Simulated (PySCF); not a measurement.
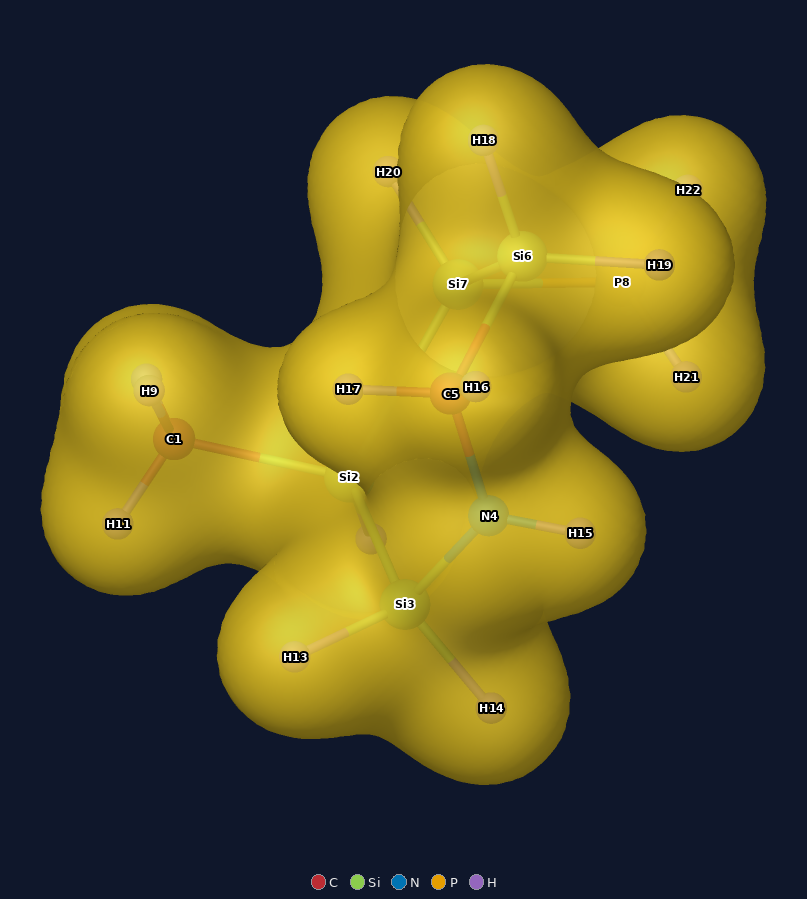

C2H14NPSi4. Isosurface of the total electron density at 0.1 e/Å³ (yellow), seen at an oblique angle.

Geometry: GFN2-xTB.

Level of theory: PBE0/pcSseg-1, SCF density, gas phase, non-relativistic in PySCF 2.14.0.

```xyz
22

C     0.9025    2.4746    1.3569
Si    0.9253    1.4013   -0.2227
Si   -1.1818    1.3893   -1.2396
N    -1.9106   -0.1482   -0.9825
C    -2.0034   -0.8201    0.2996
Si   -0.5646   -2.0623    0.6068
Si    1.4159   -0.8110    0.4551
P     2.8840   -1.7221   -0.9968
H     0.1754    2.1021    2.0734
H     1.8700    2.4858    1.8497
H     0.6385    3.5032    1.1297
H     1.9744    1.9876   -1.0845
H    -2.0838    2.4184   -0.6885
H    -1.1934    1.5107   -2.6997
H    -2.0727   -0.7734   -1.7533
H    -2.9704   -1.3287    0.3658
H    -2.0081   -0.0523    1.0757
H    -0.8509   -2.7298    1.8837
H    -0.7066   -3.1063   -0.4234
H     2.1685   -0.9374    1.7249
H     1.9969   -1.7309   -2.0567
H     2.5846   -3.0310   -0.6743
```

How is the density connected at this value?

Answer. At this value the surface is in one piece. It bridges the sampled C–N (1.45 Å), Si–N (1.72 Å), C–Si (1.91 Å) and Si–P (2.26 Å) contacts, where the density stays above the isovalue. On the grid the lowest density along these lines, outside the cores, is 1.8 e/Å³ (C–N, 1.45 Å), 0.92 e/Å³ (Si–N, 1.72 Å), 0.74 e/Å³ (C–Si, 1.91 Å) and 0.62 e/Å³ (Si–P, 2.26 Å).

The PBE0/pcSseg-1 NMR shielding run behind this (22 atoms in its input) took 84 s (wall time) on one thread of Arm Neoverse V1, with a peak memory of 1.1 GiB. The host was shared with other jobs.
